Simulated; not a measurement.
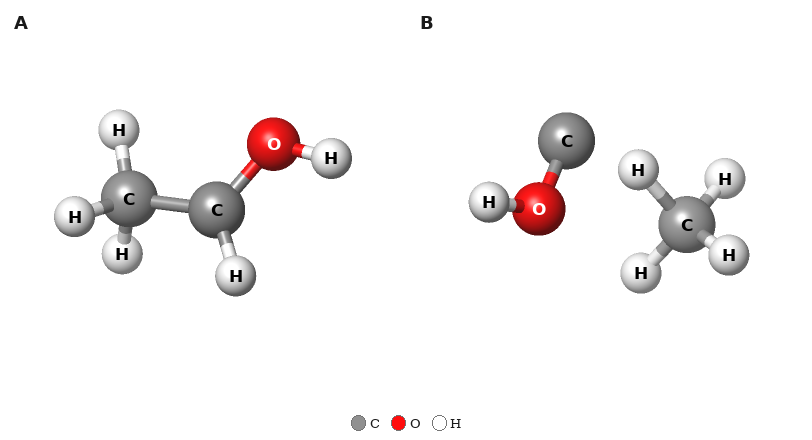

2 stationary structures of one formula. State: charge +1, singlet. Geometries: PBE-D4/def2-SVP. Electronic energies: PBE-D4/def2-SVP, without zero-point energy. No frequency run is at hand to confirm each as a minimum. Each is one conformer, not always the lowest.

Which structure is the most stable?

A is lowest (Cs); B lies 3.611 eV above it (Cs).

Run times: of two timed runs behind this (inputs of 8 atoms), the shorter needed 11 s of wall time and the longer 25 s, on 2 threads of Arm Neoverse N1. The hosts were shared, and the program was a development build.
